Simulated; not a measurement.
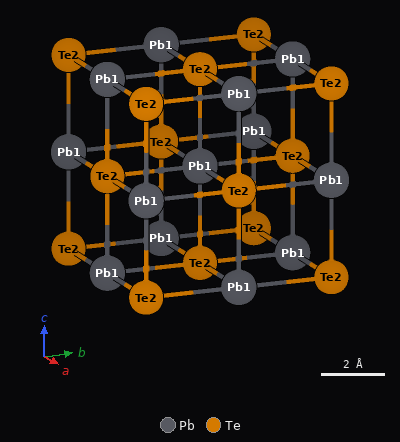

Fig. 1: The structure (ball-and-stick view of the cell 4 times as large as that of the calculation, set on its symmetry axes, seen slightly off an axis; atoms are numbered from 1 in the order of the input).

Run report: PbTe, single-point calculation

- system: PbTe (Fm-3m, 2 atoms in the cell)
- method: DFT r2SCAN, scalar-relativistic, plane waves, PAW, no spin polarisation

Figures and captions count atoms from 1; the log counts them from 0 in places.

The input:
```yaml
crystal:
  lattice:
    - [0.0, 3.2270013417, 3.2270013417]
    - [3.2270013417, 0.0, 3.2270013417]
    - [3.2270013417, 3.2270013417, 0.0]
  atoms:
    - { symbol: Pb, position: [0.5, 0.5, 0.5] }
    - { symbol: Te, position: [0.0, 0.0, 0.0] }
basis:
  ecutwfc: 500
  ecutrho_ratio: 4
kpoints:
  mp_grid: { grid: [10, 10, 10] }
hamiltonian:
  xc: r2scan
scf:
  occupations: { method: gaussian, width: 0.05 }
output:
  forces: true
  stress: true
  eigenvalues: true
  eigenstates:
    kpoints:
      - [0.0, 0.0, -0.5]
      - [0.0, 0.006163119, -0.493836881]
      - [0.0, -0.006163119, -0.506163119]
      - [0.006163119, 0.0, -0.493836881]
      - [-0.006163119, 0.0, -0.506163119]
      - [0.006163119, 0.006163119, -0.5]
      - [-0.006163119, -0.006163119, -0.5]
      - [0.004357983, 0.004357983, -0.491284034]
      - [-0.004357983, -0.004357983, -0.508715966]
      - [0.004357983, 0.008715966, -0.495642017]
      - [-0.004357983, -0.008715966, -0.504357983]
      - [0.008715966, 0.004357983, -0.495642017]
      - [-0.008715966, -0.004357983, -0.504357983]
      - [0.007116556, 0.007116556, -0.492883444]
      - [-0.007116556, -0.007116556, -0.507116556]
      - [0.0, 0.0, -0.5]
      - [0.0, 0.006163119, -0.493836881]
      - [0.0, -0.006163119, -0.506163119]
      - [0.006163119, 0.0, -0.493836881]
      - [-0.006163119, 0.0, -0.506163119]
      - [0.006163119, 0.006163119, -0.5]
      - [-0.006163119, -0.006163119, -0.5]
      - [0.004357983, 0.004357983, -0.491284034]
      - [-0.004357983, -0.004357983, -0.508715966]
      - [0.004357983, 0.008715966, -0.495642017]
      - [-0.004357983, -0.008715966, -0.504357983]
      - [0.008715966, 0.004357983, -0.495642017]
      - [-0.008715966, -0.004357983, -0.504357983]
      - [0.007116556, 0.007116556, -0.492883444]
      - [-0.007116556, -0.007116556, -0.507116556]
    de_dk: true
    e_range: [-1.104247396377, 1.104247396273]
```

Hardware: 4 threads of Intel Xeon @ 2.50GHz (Skylake/Cascade Lake), 64 GiB of memory available, shared host.

Launched with:
```bash
dft run input.yaml --threads 4 --pin off --max-ram 9216MiB --backend cpu --events-out ev --progress --plain --runs-dir out
```

What the program printed:
```
Engine: dft, x86_64-unknown-linux-gnu
Pseudopotentials: kind: paw
Pseudopotential: Pb, paw, valence charge 14, recommended cutoff 500 eV (meta_gga), Pb.paw
Pseudopotential: Te, paw, valence charge 16, recommended cutoff 500 eV (meta_gga), Te.paw
Functional definition: r2SCAN
  parameter k0 = 0.174
  parameter k1 = 0.065
  parameter a1 = 4.9479
  exchange = r2scan_x(k0 = k0, k1 = k1, a1 = a1)
  correlation = r2scan_c
Crystal: 2 atoms, lattice volume = 67.209 Å³
Basis set: ecut = 500 eV, 1687 PW (Γ), exchange–correlation on 144×144×144 points (64 copies of the dense FFT grid, shifted against one another)
Bands: 19, of which v1, the nominal top of the filled ones, is band 15 counted from 1 (14 counted from 0)
Symmetry: 48 space group operations
Space group: Fm-3m (ITA 225), of the structure as read, at distance tolerance 4.1e-5 Å
k-points: 47 of 1000
Non-local potential: Pb, projectors of the file, l = 0: 2, l = 1: 2, l = 2: 2, l = 3: 2
Non-local potential: Te, projectors of the file, l = 0: 2, l = 1: 2, l = 2: 2, l = 3: 2
PAW form: soft (Blöchl's): semilocal exchange-correlation on the pseudo side does not see the compensation charge
PAW frozen core: Pb, regenerated for the run's functional (the file was generated under x = pbe(κ = 0.804, μ = 0.2195149727645171), c = pbe(β = 0.06672455060314922))
PAW frozen core: Te, regenerated for the run's functional (the file was generated under x = pbe(κ = 0.804, μ = 0.2195149727645171), c = pbe(β = 0.06672455060314922))
PAW one-centre angular grid: Pb, 590 points (default); XC on 160 Gauss nodes
PAW one-centre angular grid: Te, 590 points (default); XC on 160 Gauss nodes
Initial density: superposition of atomic densities (neutral atoms: chi_scale 0, normalization atom), corrected by the library's trained network
Initial wavefunctions: pseudopotential atomic-orbital guess
Functional: x = r2scan, c = r2scan; τ floored in thin density (d = 2e-4 eV/Å³)
SCF iter   1: F=—  HF=-18916.670505 eV  |F-HF|=—  |Δ(HF+E_count)|=         —  Δρ=4.93e-3  dr2=1.16e-2  dr2_τ=9.41e-4  ethr=1.77e-3  ⟨swp⟩=6.6  Hψ=4787  notcnv=0
preconditioner: auto → none  [insulator: Δε(μ)=0.991 eV  Ē_g=15.523 eV  σ=0.050 eV  W_gap=1.00  n_scr=14 (ndim 8)  ℏωp=20.3 eV  f_vac=0.014  D(μ)=0.00/eV (n_scr^D=0)  ε∞_Penn≈2.7]
SCF iter   2: F=—  HF=-18916.673598 eV  |F-HF|=—  |Δ(HF+E_count)|=   3.09e-3  Δρ=1.40e-3  dr2=1.22e-3  dr2_τ=8.92e-5  ethr=3.86e-5  ⟨swp⟩=2.0  Hψ=1927  notcnv=0
SCF iter   3: F=—  HF=-18916.673830 eV  |F-HF|=—  |Δ(HF+E_count)|=   2.32e-4  Δρ=4.95e-4  dr2=8.86e-5  dr2_τ=8.50e-6  ethr=4.07e-6  ⟨swp⟩=3.0  Hψ=1598  notcnv=0
SCF iter   4: F=—  HF=-18916.673882 eV  |F-HF|=—  |Δ(HF+E_count)|=   5.14e-5  Δρ=1.72e-4  dr2=1.39e-5  dr2_τ=2.50e-7  ethr=2.95e-7  ⟨swp⟩=2.1  Hψ=1576  notcnv=0
SCF iter   5: F=—  HF=-18916.673884 eV  |F-HF|=—  |Δ(HF+E_count)|=   1.99e-6  Δρ=4.54e-5  dr2=1.13e-6  dr2_τ=2.17e-8  ethr=4.63e-8  ⟨swp⟩=2.3  Hψ=1276  notcnv=0
SCF iter   6: F=—  HF=-18916.673886 eV  |F-HF|=—  |Δ(HF+E_count)|=   2.31e-6  Δρ=7.47e-6  dr2=2.24e-8  dr2_τ=6.47e-10  ethr=3.78e-9  ⟨swp⟩=2.3  Hψ=1214  notcnv=0
SCF iter   7: F=—  HF=-18916.673886 eV  |F-HF|=—  |Δ(HF+E_count)|=   9.54e-9  Δρ=2.01e-6  dr2=2.53e-9  dr2_τ=6.75e-11  ethr=7.48e-11  ⟨swp⟩=2.0  Hψ=1598  notcnv=0
SCF iter   8: F=—  HF=-18916.673886 eV  |F-HF|=—  |Δ(HF+E_count)|=  1.35e-10  Δρ=4.24e-7  dr2=1.02e-10  dr2_τ=1.92e-12  ethr=8.44e-12  ⟨swp⟩=2.0  Hψ=1590  notcnv=0
SCF iter   9: F=-18916.673886 eV  HF=-18916.673886 eV  |F-HF|=1.09e-11  |Δ(HF+E_count)|=  1.09e-11  Δρ=3.35e-8  dr2=5.93e-13  dr2_τ=2.60e-14  ethr=1.00e-12  ⟨swp⟩=6.8  Hψ=4361  notcnv=0
SCF 1 converged in 9 iterations: F = -18916.673886 eV  dr2 = 5.93e-13
  greatest PAW one-centre occupation: 0.997 electrons in one spin orbital (limit 2), on the Te atom at site 1 (counted from 0), in its partial waves of l = 2
NSCF: frozen V_eff on 30 k-points
SCF converged after 9 iterations
Free energy (F): -18916.673886 eV
Harris-Foulkes:  -18916.673886 eV  (|F-HF|=1.09e-11)
Internal energy: -18916.673886 eV  (E = F + TS)
E sigma→0 (E₀):  -18916.673886 eV
Fermi energy:    9.161579 eV
--- Per-component energies (eV) ---
  E_band       = -335.904344
  E_kinetic    = 467.764585
  E_local      = -2382.178311  (includes V_loc(G=0)·N_el)
  E_nonlocal   = 40.595036
  E_hartree    = 1255.078572
  E_xc         = -324.128837
  E_vxc        = -257.384926  (∫ρ·V_xc dr)
  E_paw        = -15118.600979  (= ΣΔE_a)
  E_vpaw       = -732.157690  (= ΣTr[D̂ρ^β])
  E_aug_tail   = -0.000021  (compensation charges beyond the density's cutoff)
  E_vtau       = 17.299856  (kinetic-family band-sum trace: ∫τ·v_τ [+ j·A + Jᵃ·Aᵃ] dr)
  E_ewald      = -2856.454288
  E_core_change = 1.250358  (= ΣΔE_core)
  E_smearing   = -0.000000  (= −TS)
  E_closure    = 0.000000  (closes the sum)
  Σ components = -18916.673886   (vs F -18916.673886, Δ=0.00e0)
--- Forces (eV/Å), atoms counted from 1 ---
  atom   1  Pb     0.00000000     0.00000000    -0.00000000
  atom   2  Te    -0.00000000     0.00000000    -0.00000000
  max |Σ_I F_I| component: 7.37e-29 eV/Å
--- Stress (GPa, compression-positive) ---
        1.701449      -0.000000       0.000000
       -0.000000       1.701449      -0.000000
        0.000000       0.000000       1.701449
  P = ⅓ Tr σ = 1.7014 GPa (17.014 kbar)
--- Band table (eV; the first three rows and the last of 47) ---
  k-point 0: bands = ["-28.3718", "-28.3718", "-28.3639", "-28.3639", "-28.3639", "-8.7789", "-8.7789", "-8.7715", "-8.7715", "-8.7715", "-3.9055", "3.0380", "7.1284", "7.1284", "7.1284", "12.9978", "12.9978", "12.9978", "14.8345"]
  k-point 1: bands = ["-28.3717", "-28.3717", "-28.3639", "-28.3638", "-28.3638", "-8.7804", "-8.7804", "-8.7713", "-8.7701", "-8.7701", "-3.8147", "2.7044", "7.1564", "7.1564", "7.3343", "12.4616", "12.5635", "12.5635", "14.6876"]
  k-point 2: bands = ["-28.3717", "-28.3717", "-28.3638", "-28.3637", "-28.3637", "-8.7849", "-8.7849", "-8.7707", "-8.7659", "-8.7659", "-3.5488", "1.9125", "7.2418", "7.2418", "7.7582", "11.4997", "11.7116", "11.7116", "14.7631"]
  k-point 46: bands = ["-28.3719", "-28.3714", "-28.3637", "-28.3633", "-28.3629", "-8.8323", "-8.7807", "-8.7695", "-8.7585", "-8.7454", "-1.9639", "0.4627", "4.4081", "4.9217", "7.7837", "11.0307", "13.6535", "14.7444", "15.3621"]
```

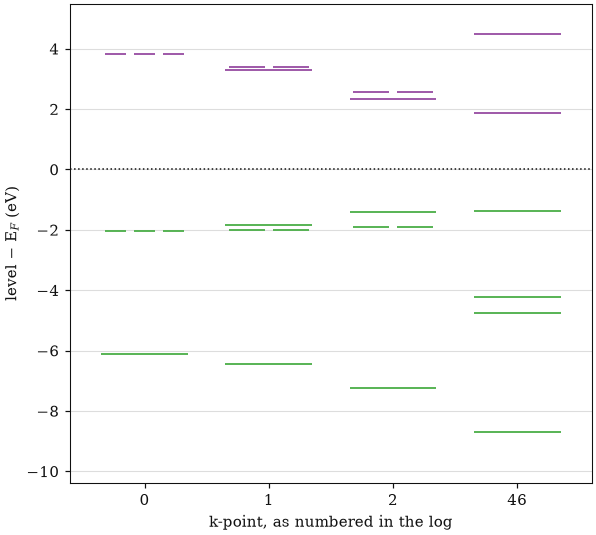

Fig. 2: Kohn–Sham levels near the Fermi level (dotted) at the few k-points that the log prints; levels within 0.02 eV of each other stand side by side. Among these points the highest filled and lowest empty levels are 3.25 eV apart; the gap on the full mesh, 1.01 eV, has an edge at a point that isn't printed.

Key numbers:

| quantity | value |
| --- | --- |
| outcome | converged |
| space group (tolerance 0.01 Å) | Fm-3m (225) |
| electrons treated | 30 |
| free energy | −18916.6739 eV |
| Fermi energy | 9.162 eV |
| gap on the k-point mesh | 1.01 eV |
| pressure | 1.70 GPa |
| largest force (length of the vector) | under 0.001 eV/Å |
| wall time | 4.2 s (CPU time 15 s) |
| peak memory | 0.67 GiB |

Notes:

Spin–orbit coupling is left out, which matters for Pb.
